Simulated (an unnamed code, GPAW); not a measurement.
# Screening of a field by 1T-MgBrI under 1T-SrClBr, AB

How does 1T-MgBrI under 1T-SrClBr, AB screen a perpendicular field?

Calculated with GPAW 26.7.0 and the unnamed code; unnamed-code plane waves; layer without images along its normal, relaxation of atoms and in-plane cell, with D3(BJ) dispersion, in the first sound run; inputs show where later runs differ.

### Step 1. The structure

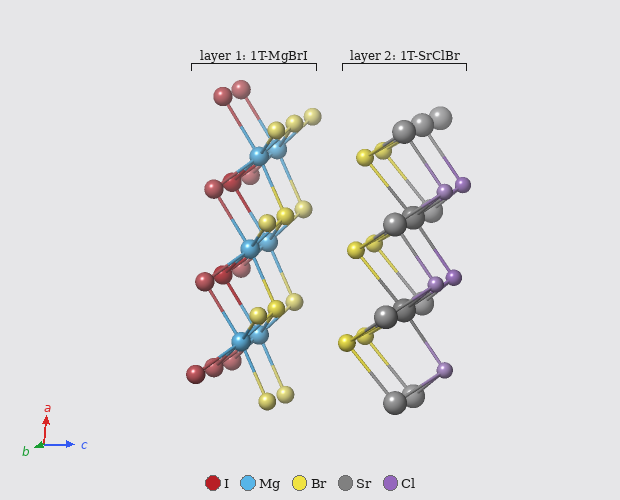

The starting structure, seen from the side, with the c axis across the page (iodine red, magnesium blue, bromine yellow, strontium grey, chlorine purple). 2×1×1 cells are drawn. Some periodic images of atoms are drawn too.

The cell holds 6 atoms: 1 I, 1 Mg, 2 Br, 1 Sr and 1 Cl. Its edges and angles: a = 4.087 Å, b = 4.087 Å, c = 25.280 Å, α = 90.0°, β = 90.0°, γ = 120.0°. Regions: layer 1: 1T-MgBrI, 3 atoms (1 I, 1 Mg and 1 Br); layer 2: 1T-SrClBr, 3 atoms (1 Br, 1 Sr and 1 Cl). Vacuum lies along c.

### Step 2. Relaxing the atoms

Forces are removed first; all later runs use this geometry.

Input file input.yaml:

```yaml
crystal:
  lattice:
    - [4.0865825, 0.0, 0.0]
    - [-2.04329125, 3.5390842597, 0.0]
    - [0.0, 0.0, 25.2796812196]
  atoms:
    - { symbol: I, position: [0.6666666667, 0.3333333333, 0.3164596868] }
    - { symbol: Mg, position: [0.0, 0.0, 0.3740455806] }
    - { symbol: Br, position: [0.3333333333, 0.6666666667, 0.4157314671] }
    - { symbol: Br, position: [0.0, 0.0, 0.5423153417] }
    - { symbol: Sr, position: [0.3333333333, 0.6666666667, 0.6188762016] }
    - { symbol: Cl, position: [0.6666666667, 0.3333333333, 0.6835403132] }
  periodic: [true, true, false]
kpoints:
  mp_grid: { grid: [9, 9, 1] }
hamiltonian:
  xc: pbe
  dispersion: d3bj
scf:
  occupations: { method: fermi_dirac, width: 0.05 }
relax:
  f_tol: 0.01
  max_steps: 90
  cell: {}
```

Command:

```
> dft run input.yaml --threads 4 --pin off --max-ram 8192MiB --backend cpu --events-out ev --progress --plain --runs-dir out
```

Numbers of over 12 decimals in the logs are rounded to 6 here.

The program printed:

```text
Warning: crystal.periodic: the lattice vector that does not repeat stood 0.000° off the slab's normal, 25.280 Å along it as the deck builds it. The run solves the slab on a vector along the normal, 42.359 Å long, with every atom where it was (on the deck's vector they left 16.00 Å outside them, and the widest stretch free of ions among them is 3.20 Å). A fractional position that the run reports is one of the run's ce [...]
crystal.periodic: the lattice vector that does not repeat stood 0.000° off the slab's normal, 25.280 Å along it as the deck builds it. The run solves the slab on a vector along the normal, 42.359 Å long, with every atom where it was (on the deck's vector they left 16.00 Å outside them, and the widest stretch free of ions among them is 3.20 Å). A fractional position that the run reports is one of the run's cell, which [...]
Engine: dft, x86_64-unknown-linux-gnu
Pseudopotentials: kind: paw
Pseudopotential: I, paw, valence charge 17, recommended cutoff 420 eV (normal), I.paw
Pseudopotential: Mg, paw, valence charge 10, recommended cutoff 420 eV (normal), Mg.paw
Pseudopotential: Br, paw, valence charge 7, recommended cutoff 420 eV (normal), Br.paw
Pseudopotential: Sr, paw, valence charge 10, recommended cutoff 420 eV (normal), Sr.paw
Pseudopotential: Cl, paw, valence charge 7, recommended cutoff 420 eV (normal), Cl.paw
Functional definition: PBE
  parameter kappa = 0.804
  parameter beta = 0.066725
  exchange = pbe_x(kappa = kappa, mu = beta*pi^2/3)
  correlation = pbe_c(beta = beta)
Crystal: 6 atoms, lattice volume = 612.633 Å³
Basis set: ecut = 420 eV, 11901 PW (Γ), exchange–correlation on 60×60×576 points (8 copies of the dense FFT grid, shifted against one another)
Bands: 35, of which v1, the nominal top of the filled ones, is band 29 counted from 1 (28 counted from 0)
Symmetry: 6 space group operations
Space group: P3m1 (ITA 156), of the structure as read, at distance tolerance 8.5e-5 Å
k-points: 12 of 81 (time reversal used)
Non-local potential: I, projectors of the file, l = 0: 2, l = 1: 2, l = 2: 2, l = 3: 2
Non-local potential: Mg, projectors of the file, l = 0: 3, l = 1: 2, l = 2: 1
Non-local potential: Br, projectors of the file, l = 0: 2, l = 1: 2, l = 2: 2
Non-local potential: Sr, projectors of the file, l = 0: 3, l = 1: 2, l = 2: 2
Non-local potential: Cl, projectors of the file, l = 0: 2, l = 1: 2, l = 2: 2
PAW form: soft (Blöchl's): semilocal exchange-correlation on the pseudo side does not see the compensation charge
PAW one-centre angular grid: I, 590 points (default); XC on 64 Gauss nodes
PAW one-centre angular grid: Mg, 110 points (default); XC on 64 Gauss nodes
PAW one-centre angular grid: Br, 110 points (default); XC on 64 Gauss nodes
PAW one-centre angular grid: Sr, 110 points (default); XC on 64 Gauss nodes
PAW one-centre angular grid: Cl, 110 points (default); XC on 64 Gauss nodes
Initial density: superposition of atomic densities (neutral atoms: chi_scale 0, normalization atom), corrected by the library's trained network
Initial wavefunctions: pseudopotential atomic-orbital guess
Functional: x = pbe(κ = 0.804, μ = 0.219515), c = pbe(β = 0.066725)
SCF iter   1: F=—  HF=-19637.876274 eV  |F-HF|=—  |Δ(HF+E_count)|=         —  Δρ=6.58e-4  dr2=5.39e-2  ethr=1.77e-3  ⟨swp⟩=22.8  Hψ=3823  notcnv=0
preconditioner: auto → Resta (q_TF=auto, 1.842 Å⁻¹)  ε∞=1.6  [insulator: Δε(μ)=3.908 eV  Ē_g=12.182 eV  σ=0.050 eV  W_gap=1.00  n_scr=66 (ndim 8)  ℏωp=9.2 eV  f_vac=0.696  D(μ)=0.00/eV (n_scr^D=0)  ε∞_Penn≈1.6  vacuum switching on, ρ_ref=1.1e-2 e/Å³]
SCF iter   2: F=—  HF=-19637.868497 eV  |F-HF|=—  |Δ(HF+E_count)|=   7.78e-3  Δρ=7.87e-4  dr2=1.10e-2  ethr=9.30e-5  ⟨swp⟩=4.8  Hψ=989  notcnv=0  defer=18
SCF iter   3: F=—  HF=-19637.866549 eV  |F-HF|=—  |Δ(HF+E_count)|=   1.95e-3  Δρ=2.74e-4  dr2=1.38e-3  ethr=1.90e-5  ⟨swp⟩=2.6  Hψ=671  notcnv=0  defer=18
SCF iter   4: F=—  HF=-19637.866385 eV  |F-HF|=—  |Δ(HF+E_count)|=   1.64e-4  Δρ=1.15e-4  dr2=1.64e-4  ethr=2.38e-6  ⟨swp⟩=3.1  Hψ=739  notcnv=0  defer=18
SCF iter   5: F=—  HF=-19637.866400 eV  |F-HF|=—  |Δ(HF+E_count)|=   1.57e-5  Δρ=4.28e-5  dr2=3.54e-5  ethr=2.82e-7  ⟨swp⟩=3.6  Hψ=990  notcnv=0  defer=18
SCF iter   6: F=—  HF=-19637.866550 eV  |F-HF|=—  |Δ(HF+E_count)|=   1.50e-4  Δρ=1.76e-5  dr2=3.60e-6  ethr=6.11e-8  ⟨swp⟩=3.2  Hψ=692  notcnv=0  defer=18
SCF iter   7: F=—  HF=-19637.866551 eV  |F-HF|=—  |Δ(HF+E_count)|=   4.60e-7  Δρ=5.39e-6  dr2=2.28e-7  ethr=6.21e-9  ⟨swp⟩=3.2  Hψ=737  notcnv=0  defer=18
SCF iter   8: F=-19637.866551 eV  HF=-19637.866551 eV  |F-HF|=1.07e-8  |Δ(HF+E_count)|=   1.62e-7  Δρ=1.93e-6  dr2=2.34e-8  ethr=1.72e-10  ⟨swp⟩=6.9  Hψ=1983  notcnv=0
SCF 1 converged in 8 iterations: F = -19637.866551 eV  dr2 = 2.34e-8
  greatest PAW one-centre occupation: 1.000 electrons in one spin orbital (limit 2), on the Mg atom at site 1 (counted from 0), in its partial waves of l = 0
relax step   1: F+E_penalty+E_count = -19637.86655079 eV  Δ(F+E_penalty+E_count) = +0.000e0 eV  max|allowed force component| = 1.993e0 eV/Å  Δτ_max = 0.0000 Å  P = +4.952 N/m  Ω = 612.633 Å³  fix = [c, alpha, beta]  reactions: c +0.000 N/m  (8 SCF iters, dr2 threshold 1.00e-7 eV, accepted)
Crystal: 6 atoms, lattice volume = 619.173 Å³
Basis set: ecut = 420 eV, 12021 PW (Γ), exchange–correlation on 60×60×576 points (8 copies of the dense FFT grid, shifted against one another)
Initial density: handed on by an earlier stage of this run
Initial wavefunctions: those handed on with the density
iter 1 solved again at ethr=1.16e-4 eV; its pass at ethr=3.10e-3 eV (dr2=6.70e-2 eV) is discarded
SCF iter   1: F=—  HF=-19638.404739 eV  |F-HF|=—  |Δ(HF+E_count)|=         —  Δρ=2.34e-3  dr2=6.08e-2  ethr=1.16e-4  ⟨swp⟩=3.5  Hψ=3147  notcnv=0
preconditioner: auto → Resta (q_TF=auto, 1.839 Å⁻¹)  ε∞=1.7  [insulator: Δε(μ)=2.916 eV  Ē_g=10.168 eV  σ=0.050 eV  W_gap=1.00  n_scr=66 (ndim 8)  ℏωp=8.4 eV  f_vac=0.693  D(μ)=0.00/eV (n_scr^D=0)  ε∞_Penn≈1.7  vacuum switching on, ρ_ref=7.5e-3 e/Å³]
SCF iter   2: F=—  HF=-19638.391730 eV  |F-HF|=—  |Δ(HF+E_count)|=   1.30e-2  Δρ=1.15e-3  dr2=6.68e-3  ethr=1.05e-4  ⟨swp⟩=4.6  Hψ=891  notcnv=0  defer=5
SCF iter   3: F=—  HF=-19638.390634 eV  |F-HF|=—  |Δ(HF+E_count)|=   1.10e-3  Δρ=5.32e-4  dr2=1.47e-3  ethr=1.15e-5  ⟨swp⟩=3.1  Hψ=916  notcnv=0  defer=9
SCF iter   4: F=—  HF=-19638.390755 eV  |F-HF|=—  |Δ(HF+E_count)|=   1.21e-4  Δρ=1.36e-4  dr2=3.18e-4  ethr=2.54e-6  ⟨swp⟩=2.7  Hψ=656  notcnv=0  defer=9
[...]
preconditioner: auto → Resta (q_TF=auto, 1.832 Å⁻¹)  ε∞=1.7  [insulator: Δε(μ)=3.321 eV  Ē_g=10.194 eV  σ=0.050 eV  W_gap=1.00  n_scr=66 (ndim 8)  ℏωp=8.4 eV  f_vac=0.692  D(μ)=0.00/eV (n_scr^D=0)  ε∞_Penn≈1.7  vacuum switching on, ρ_ref=7.5e-3 e/Å³]
SCF iter   2: F=—  HF=-19638.477311 eV  |F-HF|=—  |Δ(HF+E_count)|=   9.29e-3  Δρ=7.10e-4  dr2=3.23e-3  ethr=6.83e-5  ⟨swp⟩=3.8  Hψ=908  notcnv=0  defer=6
SCF iter   3: F=—  HF=-19638.477044 eV  |F-HF|=—  |Δ(HF+E_count)|=   2.67e-4  Δρ=3.45e-4  dr2=7.34e-4  ethr=5.57e-6  ⟨swp⟩=2.2  Hψ=699  notcnv=0  defer=7
SCF iter   4: F=—  HF=-19638.477201 eV  |F-HF|=—  |Δ(HF+E_count)|=   1.57e-4  Δρ=1.10e-4  dr2=2.31e-4  ethr=1.27e-6  ⟨swp⟩=3.0  Hψ=838  notcnv=0  defer=7
SCF iter   5: F=—  HF=-19638.477350 eV  |F-HF|=—  |Δ(HF+E_count)|=   1.49e-4  Δρ=3.82e-5  dr2=1.16e-5  ethr=3.98e-7  ⟨swp⟩=2.8  Hψ=766  notcnv=0  defer=7
SCF iter   6: F=—  HF=-19638.477353 eV  |F-HF|=—  |Δ(HF+E_count)|=   2.76e-6  Δρ=1.22e-5  dr2=3.25e-6  ethr=2.00e-8  ⟨swp⟩=3.1  Hψ=789  notcnv=0  defer=7
SCF iter   7: F=-19638.477353 eV  HF=-19638.477353 eV  |F-HF|=7.54e-8  |Δ(HF+E_count)|=   1.41e-7  Δρ=4.19e-6  dr2=1.70e-7  ethr=1.03e-9  ⟨swp⟩=5.4  Hψ=2116  notcnv=0
SCF 3 converged in 7 iterations: F = -19638.477353 eV  dr2 = 1.70e-7
relax step   3: F+E_penalty+E_count = -19638.47735293 eV  Δ(F+E_penalty+E_count) = -8.648e-2 eV  max|allowed force component| = 1.799e-1 eV/Å  Δτ_max = 0.1212 Å  P = +1.031 N/m  Ω = 631.983 Å³  energy of the carried Pulay correction = -3.165e-4 eV  fix = [c, alpha, beta]  reactions: c +0.000 N/m  (7 SCF iters, dr2 threshold 6.00e-7 eV, accepted)
[...]
relax step   4: F+E_penalty+E_count = -19638.48766810 eV  Δ(F+E_penalty+E_count) = -1.032e-2 eV  max|allowed force component| = 4.510e-2 eV/Å  Δτ_max = 0.0196 Å  P = +0.415 N/m  Ω = 639.592 Å³  energy of the carried Pulay correction = -4.383e-4 eV  fix = [c, alpha, beta]  reactions: c +0.000 N/m  (6 SCF iters, dr2 threshold 6.00e-7 eV, accepted)
[...]
relax step   5: F+E_penalty+E_count = -19638.48947094 eV  Δ(F+E_penalty+E_count) = -1.803e-3 eV  max|allowed force component| = 3.770e-2 eV/Å  Δτ_max = 0.0192 Å  P = +0.021 N/m  Ω = 646.946 Å³  energy of the carried Pulay correction = -5.546e-4 eV  fix = [c, alpha, beta]  reactions: c +0.000 N/m  (6 SCF iters, dr2 threshold 1.27e-7 eV, accepted)
[...]
relax step   6: F+E_penalty+E_count = -19638.48971428 eV  Δ(F+E_penalty+E_count) = -2.433e-4 eV  max|allowed force component| = 3.671e-3 eV/Å  Δτ_max = 0.0077 Å  P = -0.007 N/m  Ω = 646.708 Å³  energy of the carried Pulay correction = -5.508e-4 eV  fix = [c, alpha, beta]  reactions: c -0.000 N/m  (5 SCF iters, dr2 threshold 8.88e-8 eV, accepted)
Initial wavefunctions: pseudopotential atomic-orbital guess (no wavefunctions were taken with the density)
iter 1 solved again at ethr=8.54e-6 eV; its pass at ethr=3.10e-3 eV (dr2=4.95e-3 eV) is discarded
SCF iter   1: F=—  HF=-19638.476593 eV  |F-HF|=—  |Δ(HF+E_count)|=         —  Δρ=2.13e-4  dr2=7.72e-6  ethr=8.54e-6  ⟨swp⟩=4.4  Hψ=5023  notcnv=0
eigensolver tolerance schedule: the retry pair's looser diagonalisation over-reported the residual by 640.48 of it (diagonalisation noise at an unbounded share of the residual, at the tolerance the schedule requests for it); recorded, not acted on — ethr = c·dr2/N_el stays at c = 1.0e-1
preconditioner: auto → Resta (q_TF=auto, 1.825 Å⁻¹)  ε∞=1.7  [insulator: Δε(μ)=3.593 eV  Ē_g=10.192 eV  σ=0.050 eV  W_gap=1.00  n_scr=66 (ndim 8)  ℏωp=8.3 eV  f_vac=0.693  D(μ)=0.00/eV (n_scr^D=0)  ε∞_Penn≈1.7  vacuum switching on, ρ_ref=7.5e-3 e/Å³]
SCF iter   2: F=—  HF=-19638.485860 eV  |F-HF|=—  |Δ(HF+E_count)|=   9.27e-3  Δρ=1.06e-4  dr2=1.91e-6  ethr=1.33e-8  ⟨swp⟩=4.2  Hψ=1140  notcnv=0
SCF iter   3: F=—  HF=-19638.489728 eV  |F-HF|=—  |Δ(HF+E_count)|=   3.87e-3  Δρ=2.62e-5  dr2=4.29e-7  ethr=3.29e-9  ⟨swp⟩=3.5  Hψ=733  notcnv=0
SCF iter   4: F=—  HF=-19638.490155 eV  |F-HF|=—  |Δ(HF+E_count)|=   4.27e-4  Δρ=4.97e-6  dr2=7.08e-8  ethr=7.40e-10  ⟨swp⟩=3.8  Hψ=926  notcnv=0
SCF iter   5: F=—  HF=-19638.490184 eV  |F-HF|=—  |Δ(HF+E_count)|=   2.91e-5  Δρ=1.37e-6  dr2=1.91e-8  ethr=1.22e-10  ⟨swp⟩=3.2  Hψ=796  notcnv=0
SCF iter   6: F=—  HF=-19638.490188 eV  |F-HF|=—  |Δ(HF+E_count)|=   3.29e-6  Δρ=4.03e-7  dr2=7.90e-10  ethr=3.30e-11  ⟨swp⟩=2.9  Hψ=606  notcnv=0
SCF iter   7: F=—  HF=-19638.490188 eV  |F-HF|=—  |Δ(HF+E_count)|=   5.21e-7  Δρ=1.30e-7  dr2=1.46e-10  ethr=1.36e-12  ⟨swp⟩=3.5  Hψ=923  notcnv=0
SCF iter   8: F=—  HF=-19638.490188 eV  |F-HF|=—  |Δ(HF+E_count)|=   5.54e-8  Δρ=3.30e-8  dr2=1.63e-11  ethr=1.00e-12  ⟨swp⟩=8.3  Hψ=2907  notcnv=0
SCF iter   9: F=-19638.490188 eV  HF=-19638.490188 eV  |F-HF|=1.06e-9  |Δ(HF+E_count)|=   1.14e-9  Δρ=1.07e-8  dr2=9.17e-13  ethr=1.00e-12  ⟨swp⟩=8.0  Hψ=2102  notcnv=0
SCF 7 converged in 9 iterations: F = -19638.490188 eV  dr2 = 9.17e-13
relax step   7: F+E_penalty+E_count = -19638.49018821 eV  Δ(F+E_penalty+E_count) = -4.739e-4 eV  max|allowed force component| = 3.702e-3 eV/Å  Δτ_max = 0.0000 Å  P = -0.010 N/m  Ω = 646.708 Å³  fix = [c, alpha, beta]  reactions: c -0.000 N/m  stress off target by 9.72e-3 N/m on what of the cell is left free  SCF on the basis re-selected at this cell (its energy is not comparable with the rows above)  (9 SCF iters)
basis re-selected at this cell: Δ(F+E_penalty+E_count) = -4.739e-4 eV, ΔP = -0.003 N/m vs the last step (what re-selecting the basis moved, of the pressure what is left beyond the Pulay correction that the steps carried, after the strain that the cell walked since its last selection, with what the two solves' SCF thresholds leave and, on support functions, any second-order correction that the steps lacked; it is no m [...]
SCF converged after 9 iterations
Free energy (F): -19638.490188 eV
Harris-Foulkes:  -19638.490188 eV  (|F-HF|=1.06e-9)
Internal energy: -19638.490188 eV  (E = F + TS)
E sigma→0 (E₀):  -19638.490188 eV
Fermi energy:    -4.640973 eV
--- Per-component energies (eV) ---
  E_band       = -1525.183901
  E_kinetic    = 939.795798
  E_local      = -135161.797652  (includes V_loc(G=0)·N_el)
  E_nonlocal   = 376.226176
  E_hartree    = 66743.709982
  E_xc         = -967.925808
  E_vxc        = -658.965017  (∫ρ·V_xc dr)
  E_paw        = -12957.210433  (= ΣΔE_a)
  E_vpaw       = -507.863295  (= ΣTr[D̂ρ^β])
  E_aug_tail   = 0.000061  (compensation charges beyond the density's cutoff)
  E_ewald      = 61389.955271
  E_disp       = -1.243582  (pairwise vdW)
  E_smearing   = -0.000000  (= −TS)
  E_closure    = 0.000000  (closes the sum)
  Σ components = -19638.490188   (vs F -19638.490188, Δ=0.00e0)
--- Forces (eV/Å), atoms counted from 1 ---
  atom   1  I     -0.00000000    -0.00000000     0.00370210
  atom   2  Mg    -0.00000000    -0.00000000    -0.00205063
  atom   3  Br    -0.00000000     0.00000000    -0.00151910
  atom   4  Br     0.00000000     0.00000000    -0.00085026
  atom   5  Sr    -0.00000000    -0.00000000     0.00102690
  atom   6  Cl     0.00000000    -0.00000000    -0.00030887
  max |Σ_I F_I| component: 1.46e-7 eV/Å
--- 2D stress c σ (N/m, compression-positive) ---
       -0.009719      -0.000000       0.000000
        0.000000      -0.009719      -0.000000
        0.000000      -0.000000      -0.000000
  P = ½ c Tr σ = -0.0097 N/m
--- Relaxed structure (6 steps of the walk, 6 accepted, 1 SCFs on fresh bases) ---
  F+E_penalty+E_count = -19638.49018821 eV   max|allowed force component| = 3.702e-3 eV/Å   (the final SCF, on the basis selected at the relaxed cell)
  cell:  # Å, volume = 646.7075 Å³
    - [4.198691, 0, 0]
    - [-2.099346, 3.636173, 0]
    - [0, 0, 42.359362]
  atoms:
    - { symbol: I, position: [0.666667, 0.333333, 0.182344] }
    - { symbol: Mg, position: [-2.1803139818163798e-18, 0, 0.221586] }
    - { symbol: Br, position: [0.333333, 0.666667, 0.253915] }
    - { symbol: Br, position: [5.876516977470615e-18, 0, 0.328071] }
    - { symbol: Sr, position: [0.333333, 0.666667, 0.369645] }
    - { symbol: Cl, position: [0.666667, 0.333333, 0.405551] }
```

Run time: 43 s. Hardware: 4 threads of Intel Xeon Platinum 8488C (Sapphire Rapids), shared host; peak memory 1.1 GiB.

Relaxation path:

```csv
step,energy less that of the first step (eV),largest force component (eV/Å),volume (Å³)
1,0.0000,1.9928,612.63
2,-0.5243,0.6275,619.17
3,-0.6108,0.1799,631.98
4,-0.6211,0.0451,639.59
5,-0.6229,0.0377,646.95
6,-0.6232,0.0037,646.71
7*,-0.6236,0.0037,646.71
```

Relaxation steps marked * repeat the geometry before them on a plane-wave basis chosen anew for their cell, so energy and pressure can jump there.

The run keeps the 6 symmetry operations that it works with, so distortions that break them were not tested.

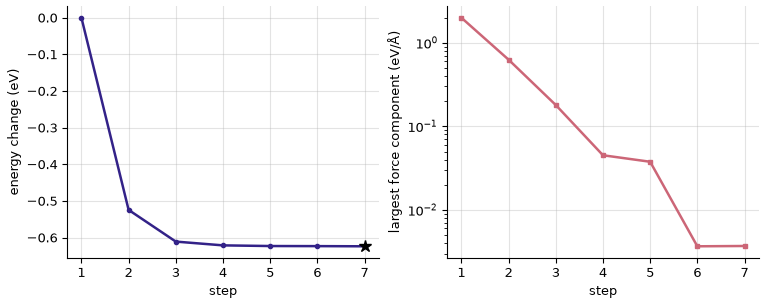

Energy and largest force along the relaxation. Stars mark steps on a basis chosen anew.

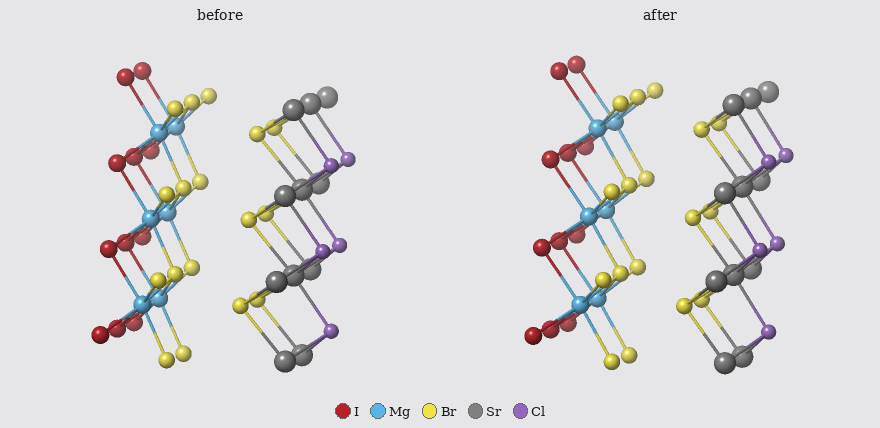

The structure before and after the relaxation, drawn at the same scale.

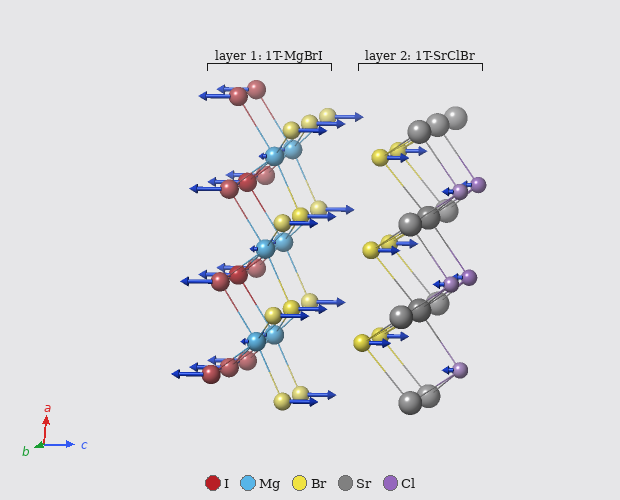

Displacements in the relaxation, exaggerated, measured against the changing cell; the longest in the cell stands for 0.28 Å. 2×1×1 cells are drawn. Some periodic images of atoms are drawn too.

```csv
cell as run,before,after,change
a (Å),4.087,4.199,+2.7 %
b (Å),4.087,4.199,+2.7 %
```

The atoms that moved most (Å, along periodic axes as changes of fractional coordinates times the final cell, across vacuum about the mean position):

```
atom     dx     dy      dz  length
  I1  0.000  0.000  -0.276   0.276
 Br3  0.000  0.000   0.246   0.246
 Br4  0.000  0.000   0.187   0.187
 Cl6  0.000  0.000  -0.101   0.101
 Mg2  0.000  0.000  -0.070   0.070
 Sr5  0.000  0.000   0.013   0.013
```

Final coordinates:

```xyz
6
Lattice="4.1987 0.0000 0.0000 -2.0993 3.6362 0.0000 0.0000 0.0000 42.3594" Properties=species:S:1:pos:R:3
I     2.0993    1.2121    7.7240
Mg    0.0000    0.0000    9.3863
Br    0.0000    2.4241   10.7557
Br    0.0000    0.0000   13.8969
Sr    0.0000    2.4241   15.6579
Cl    2.0993    1.2121   17.1789
```

This step gave:

| Property | Result |
| --- | --- |
| free energy | -19638.4902 eV |
| gap by band count | 3.595 eV |
| symmetry operations | 6 |

The relaxation lowered the energy of the cell by 0.624 eV.

[end of part 1 of 3]

[Logs are printed without paths, hosts, clocks, repeated set-up lines and the standing remarks that a program may print on its own settings, such as how far it seeks lower states.]

[Hosts, paths, dates, database ids (printed as entryN), source tags and the programs' standing remarks are cut or masked in the printed files.]
